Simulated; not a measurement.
# Hf3Ge: a trial structure relaxed, part 2 of 4

Aim: relax a trial structure of Hf3Ge and see where it ends.

DFT PBE, scalar-relativistic, plane waves, PAW. Earlier steps stand in the parts before.

### 3 A loose first relaxation

input.yaml reads:

```yaml
crystal:
  lattice:
    - [4.80271491, 0.0, 0.0]
    - [-2.40135745, 4.15927312, 0.0]
    - [0.0, 0.0, 4.4188029]
  atoms:
    - { symbol: Hf, position: [0.4229908, 0.0, 0.0] }
    - { symbol: Hf, position: [0.0, 0.4229908, 0.0] }
    - { symbol: Hf, position: [0.5770092, 0.5770092, 0.0] }
    - { symbol: Ge, position: [0.0, 0.0, 0.0] }
basis:
  ecutwfc: 420
kpoints:
  mp_grid: { grid: [6, 6, 4] }
hamiltonian:
  xc: pbe
scf:
  occupations: { method: gaussian, width: 0.1 }
  lower_state_search: "off"
output:
  forces: true
  stress: true
  eigenvalues: true
relax:
  adjacent_minimum: "off"
  f_tol: 0.04
  max_steps: 70
  cell: { stress_tol: 0.4 }
```

Started as:

```bash
$ dft run input.yaml --threads 1 --pin off --max-ram 2560MiB --backend cpu --events-out ev --progress --plain --runs-dir out
```

The log of the run:

```text
Warning: RAYON_NUM_THREADS=1 ignored (pool sized by the plan → 1); use --threads N
Engine: dft, x86_64-unknown-linux-gnu
Pseudopotentials: kind: paw
Pseudopotential: Hf, paw, valence charge 26, recommended cutoff 420 eV (normal), Hf.paw
Pseudopotential: Ge, paw, valence charge 14, recommended cutoff 420 eV (normal), Ge.paw
Functional definition: PBE
  parameter kappa = 0.804
  parameter beta = 0.06672455060314922
  exchange = pbe_x(kappa = kappa, mu = beta*pi^2/3)
  correlation = pbe_c(beta = beta)
Crystal: 4 atoms, lattice volume = 88.269 Å³
Basis set: ecut = 420 eV, 1707 PW (Γ), exchange–correlation on 72×72×60 points (8 copies of the dense FFT grid, shifted against one another)
Bands: 56, of which v1, the nominal top of the filled ones, is band 46 counted from 1 (45 counted from 0)
Symmetry: 12 space group operations
Space group: P-62m (ITA 189), of the structure as read, at distance tolerance 4.5e-5 Å
k-points: 21 of 144 (time reversal used)
Non-local potential: Hf, projectors of the file, l = 0: 3, l = 1: 2, l = 2: 2, l = 3: 3
Non-local potential: Ge, projectors of the file, l = 0: 2, l = 1: 2, l = 2: 3, l = 3: 1
PAW form: soft (Blöchl's): semilocal exchange-correlation on the pseudo side does not see the compensation charge
PAW one-centre angular grid: Hf, 590 points (default); XC on 64 Gauss nodes
PAW one-centre angular grid: Ge, 590 points (default); XC on 64 Gauss nodes
Initial density: superposition of atomic densities (neutral atoms: chi_scale 0, normalization atom), corrected by the library's trained network
Initial wavefunctions: pseudopotential atomic-orbital guess
Functional: x = pbe(κ = 0.804, μ = 0.2195149727645171), c = pbe(β = 0.06672455060314922)
SCF iter   1: F=—  HF=-51442.199833 eV  |F-HF|=—  |Δ(HF+E_count)|=         —  Δρ=8.63e-3  dr2=1.29e-1  ethr=1.77e-3  ⟨swp⟩=5.9  Hψ=3808  notcnv=0  defer=3
preconditioner: auto → LDOS  [metal: Δε(μ)=0.048 eV  Ē_g=18.700 eV  σ=0.100 eV  W_gap=0.26  n_scr=26 (ndim 8)  ℏωp=36.7 eV  f_vac=0.196  D(μ)=3.32/eV (n_scr^D=20)  β→1.0]
SCF iter   2: F=—  HF=-51442.169012 eV  |F-HF|=—  |Δ(HF+E_count)|=   3.08e-2  Δρ=4.81e-3  dr2=1.79e-2  ethr=1.40e-4  ⟨swp⟩=2.0  Hψ=2389  notcnv=0  defer=61
SCF iter   3: F=—  HF=-51442.165801 eV  |F-HF|=—  |Δ(HF+E_count)|=   3.21e-3  Δρ=1.80e-3  dr2=2.94e-3  ethr=1.94e-5  ⟨swp⟩=2.0  Hψ=2200  notcnv=0  defer=61
SCF iter   4: F=—  HF=-51442.164348 eV  |F-HF|=—  |Δ(HF+E_count)|=   1.45e-3  Δρ=6.04e-4  dr2=3.90e-4  ethr=3.20e-6  ⟨swp⟩=2.0  Hψ=2060  notcnv=0  defer=61
SCF iter   5: F=—  HF=-51442.164236 eV  |F-HF|=—  |Δ(HF+E_count)|=   1.11e-4  Δρ=1.74e-4  dr2=3.40e-5  ethr=4.24e-7  ⟨swp⟩=2.0  Hψ=2031  notcnv=0  defer=61
SCF iter   6: F=—  HF=-51442.164299 eV  |F-HF|=—  |Δ(HF+E_count)|=   6.26e-5  Δρ=5.55e-5  dr2=1.22e-6  ethr=3.69e-8  ⟨swp⟩=2.0  Hψ=1863  notcnv=0  defer=61
SCF iter   7: F=—  HF=-51442.164300 eV  |F-HF|=—  |Δ(HF+E_count)|=   6.65e-7  Δρ=1.92e-5  dr2=1.63e-7  ethr=1.33e-9  ⟨swp⟩=2.0  Hψ=2043  notcnv=0  defer=61
SCF iter   8: F=-51442.164300 eV  HF=-51442.164300 eV  |F-HF|=1.15e-8  |Δ(HF+E_count)|=   2.05e-7  Δρ=4.61e-6  dr2=9.06e-9  ethr=1.09e-10  ⟨swp⟩=10.4  Hψ=5468  notcnv=0
SCF 1 converged in 8 iterations: F = -51442.164300 eV  dr2 = 9.06e-9
relax step   1: F+E_penalty+E_count = -51442.16429983 eV  Δ(F+E_penalty+E_count) = +0.000e0 eV  max|allowed force component| = 1.046e1 eV/Å  Δτ_max = 0.0000 Å  P = +75.883 GPa  Ω = 88.269 Å³  (8 SCF iters, dr2 threshold 1.00e-7 eV, accepted)
Crystal: 4 atoms, lattice volume = 96.636 Å³
Basis set: ecut = 420 eV, 1953 PW (Γ), exchange–correlation on 72×72×60 points (8 copies of the dense FFT grid, shifted against one another)
Initial density: handed on by an earlier stage of this run
Initial wavefunctions: those handed on with the density
iter 1 solved again at ethr=3.38e-4 eV; its pass at ethr=3.10e-3 eV (dr2=3.11e-1 eV) is discarded
SCF iter   1: F=—  HF=-51449.772039 eV  |F-HF|=—  |Δ(HF+E_count)|=         —  Δρ=1.41e-2  dr2=3.14e-1  ethr=3.38e-4  ⟨swp⟩=1.9  Hψ=6175  notcnv=0
preconditioner: auto → LDOS  [metal: Δε(μ)=0.035 eV  Ē_g=18.241 eV  σ=0.100 eV  W_gap=0.19  n_scr=26 (ndim 8)  ℏωp=35.0 eV  f_vac=0.195  D(μ)=5.17/eV (n_scr^D=46)  β→1.0]
SCF iter   2: F=—  HF=-51449.695330 eV  |F-HF|=—  |Δ(HF+E_count)|=   7.67e-2  Δρ=7.72e-3  dr2=4.10e-2  ethr=3.38e-4  ⟨swp⟩=3.1  Hψ=2554  notcnv=0
SCF iter   3: F=—  HF=-51449.692736 eV  |F-HF|=—  |Δ(HF+E_count)|=   2.59e-3  Δρ=3.36e-3  dr2=8.75e-3  ethr=4.46e-5  ⟨swp⟩=2.0  Hψ=2407  notcnv=0  defer=36
SCF iter   4: F=—  HF=-51449.687339 eV  |F-HF|=—  |Δ(HF+E_count)|=   5.40e-3  Δρ=1.25e-3  dr2=1.61e-3  ethr=9.51e-6  ⟨swp⟩=2.0  Hψ=2118  notcnv=0  defer=36
SCF iter   5: F=—  HF=-51449.686765 eV  |F-HF|=—  |Δ(HF+E_count)|=   5.74e-4  Δρ=2.99e-4  dr2=9.93e-5  ethr=1.75e-6  ⟨swp⟩=2.0  Hψ=2048  notcnv=0  defer=36
SCF iter   6: F=—  HF=-51449.686843 eV  |F-HF|=—  |Δ(HF+E_count)|=   7.79e-5  Δρ=9.23e-5  dr2=7.00e-6  ethr=1.08e-7  ⟨swp⟩=2.0  Hψ=2106  notcnv=0  defer=36
SCF iter   7: F=—  HF=-51449.686849 eV  |F-HF|=—  |Δ(HF+E_count)|=   5.23e-6  Δρ=3.34e-5  dr2=6.13e-7  ethr=7.61e-9  ⟨swp⟩=2.0  Hψ=1901  notcnv=0  defer=36
SCF iter   8: F=-51449.686849 eV  HF=-51449.686849 eV  |F-HF|=7.71e-10  |Δ(HF+E_count)|=   1.43e-7  Δρ=5.23e-6  dr2=2.75e-8  ethr=4.35e-10  ⟨swp⟩=8.1  Hψ=5800  notcnv=0
SCF 2 converged in 8 iterations: F = -51449.686849 eV  dr2 = 2.75e-8
relax step   2: F+E_penalty+E_count = -51449.68684875 eV  Δ(F+E_penalty+E_count) = -7.523e0 eV  max|allowed force component| = 4.136e0 eV/Å  Δτ_max = 0.1260 Å  P = +38.489 GPa  Ω = 96.636 Å³  energy of the carried Pulay correction = -6.857e-3 eV  (8 SCF iters, dr2 threshold 4.00e-7 eV, accepted)
Crystal: 4 atoms, lattice volume = 103.005 Å³
Basis set: ecut = 420 eV, 2013 PW (Γ), exchange–correlation on 72×72×60 points (8 copies of the dense FFT grid, shifted against one another)
iter 1 solved again at ethr=3.06e-4 eV; its pass at ethr=3.10e-3 eV (dr2=2.82e-1 eV) is discarded
SCF iter   1: F=—  HF=-51453.132970 eV  |F-HF|=—  |Δ(HF+E_count)|=         —  Δρ=1.11e-2  dr2=2.85e-1  ethr=3.06e-4  ⟨swp⟩=2.0  Hψ=6557  notcnv=0
preconditioner: auto → LDOS  [metal: Δε(μ)=0.025 eV  Ē_g=18.022 eV  σ=0.100 eV  W_gap=0.14  n_scr=26 (ndim 8)  ℏωp=33.9 eV  f_vac=0.119  D(μ)=4.96/eV (n_scr^D=46)  β→1.0]
SCF iter   2: F=—  HF=-51453.058632 eV  |F-HF|=—  |Δ(HF+E_count)|=   7.43e-2  Δρ=5.15e-3  dr2=2.13e-2  ethr=3.06e-4  ⟨swp⟩=3.0  Hψ=2477  notcnv=0
SCF iter   3: F=—  HF=-51453.060382 eV  |F-HF|=—  |Δ(HF+E_count)|=   1.75e-3  Δρ=2.76e-3  dr2=6.68e-3  ethr=2.31e-5  ⟨swp⟩=3.0  Hψ=3167  notcnv=0  defer=32
SCF iter   4: F=—  HF=-51453.055724 eV  |F-HF|=—  |Δ(HF+E_count)|=   4.66e-3  Δρ=1.15e-3  dr2=1.90e-3  ethr=7.26e-6  ⟨swp⟩=2.0  Hψ=2110  notcnv=0  defer=32
SCF iter   5: F=—  HF=-51453.055222 eV  |F-HF|=—  |Δ(HF+E_count)|=   5.02e-4  Δρ=3.32e-4  dr2=1.65e-4  ethr=2.07e-6  ⟨swp⟩=2.0  Hψ=2044  notcnv=0  defer=32
SCF iter   6: F=—  HF=-51453.055209 eV  |F-HF|=—  |Δ(HF+E_count)|=   1.25e-5  Δρ=9.84e-5  dr2=1.71e-5  ethr=1.79e-7  ⟨swp⟩=2.0  Hψ=2094  notcnv=0  defer=32
SCF iter   7: F=—  HF=-51453.055208 eV  |F-HF|=—  |Δ(HF+E_count)|=   1.08e-6  Δρ=2.30e-5  dr2=4.67e-7  ethr=1.85e-8  ⟨swp⟩=2.0  Hψ=2052  notcnv=0  defer=32
SCF iter   8: F=-51453.055208 eV  HF=-51453.055208 eV  |F-HF|=5.37e-8  |Δ(HF+E_count)|=   1.23e-7  Δρ=9.57e-6  dr2=9.00e-8  ethr=4.35e-10  ⟨swp⟩=8.3  Hψ=6044  notcnv=0
SCF 3 converged in 8 iterations: F = -51453.055208 eV  dr2 = 9.00e-8
relax step   3: F+E_penalty+E_count = -51453.05520781 eV  Δ(F+E_penalty+E_count) = -3.368e0 eV  max|allowed force component| = 2.305e0 eV/Å  Δτ_max = 0.0551 Å  P = +18.512 GPa  Ω = 103.005 Å³  energy of the carried Pulay correction = -1.168e-2 eV  (8 SCF iters, dr2 threshold 4.00e-7 eV, accepted)
[... from here on, the SCF cycles and remarks between the steps are left out ...]
relax step   4: F+E_penalty+E_count = -51454.87122389 eV  Δ(F+E_penalty+E_count) = -1.816e0 eV  max|allowed force component| = 1.149e0 eV/Å  Δτ_max = 0.0713 Å  P = +6.925 GPa  Ω = 104.956 Å³  energy of the carried Pulay correction = -1.309e-2 eV  (7 SCF iters, dr2 threshold 4.00e-7 eV, accepted)
relax step   5: F+E_penalty+E_count = -51455.74916856 eV  Δ(F+E_penalty+E_count) = -8.779e-1 eV  max|allowed force component| = 6.010e-1 eV/Å  Δτ_max = 0.0529 Å  P = +1.664 GPa  Ω = 103.310 Å³  energy of the carried Pulay correction = -1.190e-2 eV  (8 SCF iters, dr2 threshold 4.00e-7 eV, accepted)
relax step   6: F+E_penalty+E_count = -51456.46151004 eV  Δ(F+E_penalty+E_count) = -7.123e-1 eV  max|allowed force component| = 2.792e-1 eV/Å  Δτ_max = 0.0361 Å  P = -0.770 GPa  Ω = 99.813 Å³  energy of the carried Pulay correction = -9.302e-3 eV  (9 SCF iters, dr2 threshold 4.00e-7 eV, accepted)
relax step   7: F+E_penalty+E_count = -51457.14152188 eV  Δ(F+E_penalty+E_count) = -6.800e-1 eV  max|allowed force component| = 5.182e-2 eV/Å  Δτ_max = 0.0228 Å  P = -1.944 GPa  Ω = 95.420 Å³  energy of the carried Pulay correction = -5.900e-3 eV  (9 SCF iters, dr2 threshold 4.00e-7 eV, accepted)
relax step   8: F+E_penalty+E_count = -51457.70666335 eV  Δ(F+E_penalty+E_count) = -5.651e-1 eV  max|allowed force component| = 1.949e-2 eV/Å  Δτ_max = 0.0036 Å  P = -2.111 GPa  Ω = 90.722 Å³  energy of the carried Pulay correction = -2.076e-3 eV  (9 SCF iters, dr2 threshold 4.00e-7 eV, accepted)
relax step   9: F+E_penalty+E_count = -51457.91698695 eV  Δ(F+E_penalty+E_count) = -2.103e-1 eV  max|allowed force component| = 2.515e-3 eV/Å  Δτ_max = 0.0024 Å  P = +0.192 GPa  Ω = 85.417 Å³  energy of the carried Pulay correction = +2.489e-3 eV  (9 SCF iters, dr2 threshold 4.00e-7 eV, accepted)
relax step  10: F+E_penalty+E_count = -51457.91885724 eV  Δ(F+E_penalty+E_count) = -1.870e-3 eV  max|allowed force component| = 1.258e-3 eV/Å  Δτ_max = 0.0001 Å  P = -0.116 GPa  Ω = 85.886 Å³  energy of the carried Pulay correction = +2.073e-3 eV  (6 SCF iters, dr2 threshold 4.00e-7 eV, accepted)
relax step  11: F+E_penalty+E_count = -51458.02280168 eV  Δ(F+E_penalty+E_count) = -1.039e-1 eV  max|allowed force component| = 1.248e-3 eV/Å  Δτ_max = 0.0000 Å  P = +1.700 GPa  Ω = 85.886 Å³  stress off target by 2.61e0 GPa  SCF on the basis re-selected at this cell (its energy is not comparable with the rows above)  (8 SCF iters)
relax step  12: F+E_penalty+E_count = -51458.03232078 eV  Δ(F+E_penalty+E_count) = -9.519e-3 eV  max|allowed force component| = 6.568e-4 eV/Å  Δτ_max = 0.0002 Å  P = +0.597 GPa  Ω = 86.713 Å³  energy of the carried Pulay correction = -1.856e-4 eV  (6 SCF iters, dr2 threshold 4.00e-7 eV, accepted)
relax step  13: F+E_penalty+E_count = -51458.03346272 eV  Δ(F+E_penalty+E_count) = -1.142e-3 eV  max|allowed force component| = 3.558e-4 eV/Å  Δτ_max = 0.0000 Å  P = +0.013 GPa  Ω = 87.204 Å³  energy of the carried Pulay correction = -2.940e-4 eV  (6 SCF iters, dr2 threshold 4.00e-7 eV, accepted)
iter 1 solved again at ethr=7.89e-9 eV; its pass at ethr=3.10e-3 eV (dr2=7.26e-6 eV) is discarded
SCF iter   1: F=—  HF=-51458.033602 eV  |F-HF|=—  |Δ(HF+E_count)|=         —  Δρ=2.65e-4  dr2=1.33e-6  ethr=7.89e-9  ⟨swp⟩=4.4  Hψ=7891  notcnv=0
preconditioner: auto → Kerker (q_TF=auto, 2.753 Å⁻¹)  [metal: Δε(μ)=0.061 eV  Ē_g=18.111 eV  σ=0.100 eV  W_gap=0.31  n_scr=32 (ndim 8)  ℏωp=36.9 eV  f_vac=0.000  D(μ)=3.92/eV (n_scr^D=32)]
SCF iter   2: F=—  HF=-51458.033706 eV  |F-HF|=—  |Δ(HF+E_count)|=   1.04e-4  Δρ=1.35e-4  dr2=4.17e-7  ethr=1.45e-9  ⟨swp⟩=2.8  Hψ=2377  notcnv=0
SCF iter   3: F=—  HF=-51458.033748 eV  |F-HF|=—  |Δ(HF+E_count)|=   4.17e-5  Δρ=6.12e-5  dr2=8.88e-8  ethr=4.53e-10  ⟨swp⟩=2.0  Hψ=1641  notcnv=0
SCF iter   4: F=—  HF=-51458.033759 eV  |F-HF|=—  |Δ(HF+E_count)|=   1.08e-5  Δρ=1.80e-6  dr2=5.00e-9  ethr=9.65e-11  ⟨swp⟩=2.0  Hψ=1621  notcnv=0
SCF iter   5: F=-51458.033759 eV  HF=-51458.033759 eV  |F-HF|=1.86e-9  |Δ(HF+E_count)|=  8.66e-10  Δρ=1.12e-6  dr2=1.87e-9  ethr=2.78e-12  ⟨swp⟩=6.2  Hψ=5035  notcnv=0
SCF 14 converged in 5 iterations: F = -51458.033759 eV  dr2 = 1.87e-9
relax step  14: F+E_penalty+E_count = -51458.03375894 eV  Δ(F+E_penalty+E_count) = -2.962e-4 eV  max|allowed force component| = 3.558e-4 eV/Å  Δτ_max = 0.0000 Å  P = +0.013 GPa  Ω = 87.204 Å³  stress off target by 3.45e-2 GPa  SCF on the basis re-selected at this cell (its energy is not comparable with the rows above)  (5 SCF iters)
basis re-selected at this cell: Δ(F+E_penalty+E_count) = -2.962e-4 eV, ΔP = -0.000 GPa vs the last step (what re-selecting the basis moved, of the pressure what is left beyond the Pulay correction that the steps carried, after the strain that the cell walked since its last selection, with what the two solves' SCF thresholds leave and, on support functions, any second-order correction that the steps lacked; it is no measure of the basis error at this ecutwfc). This SCF's stress stands 3.45e-2 GPa from its target on what of the cell is left free (relax.cell.stress_tol is 4.00e-1 GPa) and its largest allowed force component is 3.56e-4 eV/Å (relax.f_tol is 4.00e-2 eV/Å): within both
SCF converged after 5 iterations
Free energy (F): -51458.033759 eV
Harris-Foulkes:  -51458.033759 eV  (|F-HF|=1.86e-9)
Internal energy: -51458.014173 eV  (E = F + TS)
E sigma→0 (E₀):  -51458.023966 eV
Entropy (-TS):   -0.019586 eV (-4.897 meV/atom)
Fermi energy:    17.481577 eV
--- Per-component energies (eV) ---
  E_band       = -93.265610
  E_kinetic    = 1390.335557
  E_local      = -18521.836372  (includes V_loc(G=0)·N_el)
  E_nonlocal   = -3315.747202
  E_hartree    = 8632.666562
  E_xc         = -977.254098
  E_vxc        = -865.178322  (∫ρ·V_xc dr)
  E_paw        = -22802.609075  (= ΣΔE_a)
  E_vpaw       = 3953.825062  (= ΣTr[D̂ρ^β])
  E_aug_tail   = 0.000252  (compensation charges beyond the density's cutoff)
  E_ewald      = -15863.569798
  E_smearing   = -0.019586  (= −TS)
  E_closure    = 0.000000  (closes the sum)
  Σ components = -51458.033759   (vs F -51458.033759, Δ=0.00e0)
--- Forces (eV/Å), atoms counted from 1 ---
  atom   1  Hf     0.00035582    -0.00000000     0.00000000
  atom   2  Hf    -0.00017791     0.00030815     0.00000000
  atom   3  Hf    -0.00017791    -0.00030815     0.00000000
  atom   4  Ge     0.00000000    -0.00000000     0.00000000
  max |Σ_I F_I| component: 7.79e-20 eV/Å
--- Stress (GPa, compression-positive) ---
        0.034463       0.000000      -0.000000
        0.000000       0.034463      -0.000000
       -0.000000      -0.000000      -0.029981
  P = ⅓ Tr σ = 0.0130 GPa (0.130 kbar)
--- Band table (eV; the first three rows and the last of 21) ---
  k-point 0: bands = ["-44.3345", "-44.2395", "-44.2395", "-13.7105", "-13.3285", "-13.3285", "-12.7335", "-12.6984", "-12.5997", "-12.5997", "-12.4578", "-12.4578", "-6.9877", "-6.8721", "-6.8721", "-6.7947", "-6.7947", "5.6891", "5.6996", "5.6996", "5.7153", "5.7253", "5.7253", "5.7313", "5.7316", "5.7379", "5.7379", "5.7586", "5.7602", "5.7602", "5.7737", "5.7737", "5.7910", "5.8070", "5.8070", "5.8077", "5.8077", "5.8418", "7.2841", "12.2060", "14.8488", "14.8488", "15.3225", "15.3225", "15.6529", "16.8811", "16.8811", "18.5893", "19.4752", "19.7868", "20.6653", "20.6653", "20.9079", "20.9079", "23.2800", "23.2867"]
  k-point 1: bands = ["-44.3134", "-44.2192", "-44.2192", "-13.6590", "-13.2844", "-13.2844", "-13.1075", "-12.9443", "-12.9443", "-12.6665", "-12.4281", "-12.4281", "-6.9451", "-6.8872", "-6.8872", "-6.7930", "-6.7930", "5.7094", "5.7141", "5.7186", "5.7186", "5.7212", "5.7232", "5.7232", "5.7266", "5.7340", "5.7340", "5.7485", "5.7485", "5.7508", "5.7816", "5.7816", "5.7872", "5.7891", "5.7891", "5.8086", "5.8086", "5.8436", "8.2050", "13.3215", "15.5728", "15.5728", "15.6279", "15.7909", "15.7909", "16.2838", "18.6227", "18.6745", "18.6745", "18.8928", "18.8928", "21.0165", "21.2038", "21.2038", "21.4708", "22.2584"]
  k-point 2: bands = ["-44.2921", "-44.1988", "-44.1988", "-13.6070", "-13.4610", "-13.2722", "-13.2722", "-13.2398", "-13.2398", "-12.6344", "-12.3982", "-12.3982", "-6.9024", "-6.9023", "-6.9023", "-6.7912", "-6.7912", "5.6859", "5.7042", "5.7042", "5.7121", "5.7160", "5.7299", "5.7299", "5.7361", "5.7361", "5.7437", "5.7497", "5.7497", "5.7678", "5.7678", "5.7704", "5.7835", "5.8058", "5.8058", "5.8122", "5.8122", "5.8463", "9.7112", "14.1432", "14.2640", "14.4896", "15.5868", "15.5868", "16.5312", "16.5312", "17.8641", "17.8641", "19.1785", "20.2509", "21.0670", "21.0670", "21.3793", "21.5329", "21.5329", "22.7518"]
  k-point 20: bands = ["-44.2457", "-44.2457", "-44.1989", "-13.3675", "-13.3675", "-13.2727", "-13.1699", "-13.1699", "-13.1168", "-12.7984", "-12.7984", "-12.5414", "-6.9017", "-6.9017", "-6.8978", "-6.7849", "-6.7849", "5.7038", "5.7038", "5.7187", "5.7262", "5.7322", "5.7322", "5.7353", "5.7502", "5.7553", "5.7553", "5.7568", "5.7568", "5.7580", "5.7580", "5.7608", "5.7661", "5.7661", "5.7879", "5.7970", "5.7970", "5.8094", "10.6264", "13.3741", "14.8940", "14.8940", "15.5020", "15.5020", "17.2781", "17.2781", "17.4892", "17.4892", "17.9232", "19.0516", "19.8951", "20.6337", "20.6337", "22.1853", "22.1853", "22.3548"]
--- Relaxed structure (12 steps of the walk, 12 accepted, 2 SCFs on fresh bases) ---
  F+E_penalty+E_count = -51458.03375894 eV   max|allowed force component| = 3.558e-4 eV/Å   (the final SCF, on the basis selected at the relaxed cell)
  cell:  # Å, volume = 87.2043 Å³
    - [5.796034565748059, -3.483802652665723e-9, 0.0]
    - [-2.898017279856968, 5.019513176892428, 0.0]
    - [0.0, 0.0, 2.9974057055013184]
  atoms:
    - { symbol: Hf, position: [0.49999238331929674, -2.5687572799048366e-18, 0.0] }
    - { symbol: Hf, position: [5.551115123125783e-17, 0.4999923833192967, 0.0] }
    - { symbol: Hf, position: [0.5000076166807035, 0.5000076166807035, 0.0] }
    - { symbol: Ge, position: [-1.767338881628127e-19, -8.3088903390965e-19, 0.0] }
```

Wall time 3.4 min (1 thread of Intel Xeon at 2.70GHz, shared host); peak memory 0.42 GiB.

The steps of the relaxation:

```
step  E - E(step 1) (eV/cell)  largest force component (eV/Å)  pressure (GPa)  volume (Å³)
   1                   0.0000                         10.4618           75.88        88.27
   2                  -7.5225                          4.1361           38.49        96.64
   3                 -10.8909                          2.3055           18.51       103.01
   4                 -12.7069                          1.1492            6.92       104.96
   5                 -13.5849                          0.6010            1.66       103.31
   6                 -14.2972                          0.2792           -0.77        99.81
   7                 -14.9772                          0.0518           -1.94        95.42
   8                 -15.5424                          0.0195           -2.11        90.72
   9                 -15.7527                          0.0025            0.19        85.42
  10                 -15.7546                          0.0013           -0.12        85.89
  11                 -15.8585                          0.0012            1.70        85.89
  12                 -15.8680                          0.0007            0.60        86.71
  13                 -15.8692                          0.0004            0.01        87.20
  14                 -15.8695                          0.0004            0.01        87.20
```

Step 1 is the start. Steps 11, 14 each repeat the geometry before them on a plane-wave basis chosen anew, so the energy can jump there without any move.

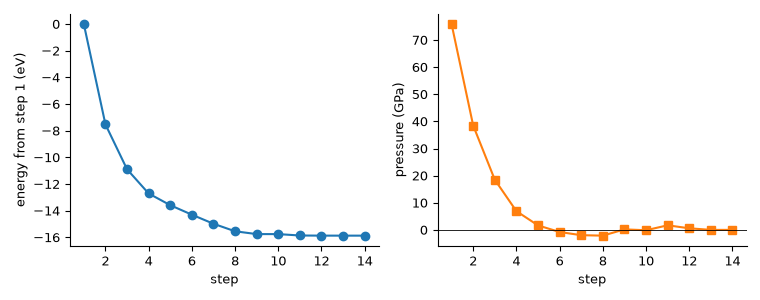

Energy and pressure along the relaxation.

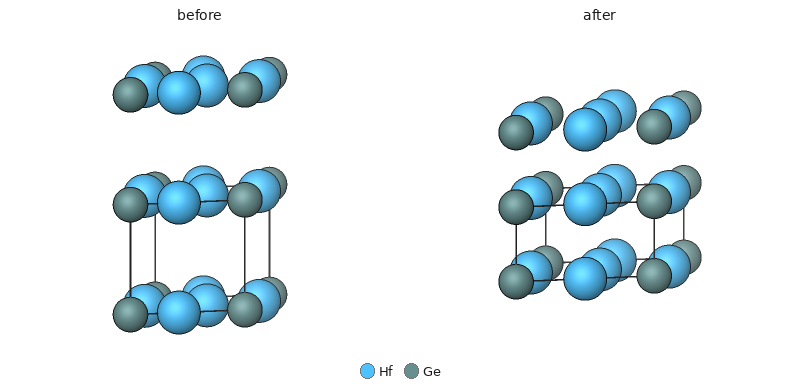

The structure before (left) and after (right) the relaxation, drawn at the same scale.

|  | before | after | change |
| --- | --- | --- | --- |
| a (Å) | 4.803 | 5.796 | +20.7 % |
| b (Å) | 4.803 | 5.796 | +20.7 % |
| c (Å) | 4.419 | 2.997 | -32.2 % |
| volume (Å³/atom) | 22.07 | 21.80 | -1.2 % |
| shortest distance (Å) | 2.032 | 2.898 | +42.7 % |
| space group (0.01 Å) | P-62m | P6/mmm | changed |

(Part 2 of 4 ends here.)
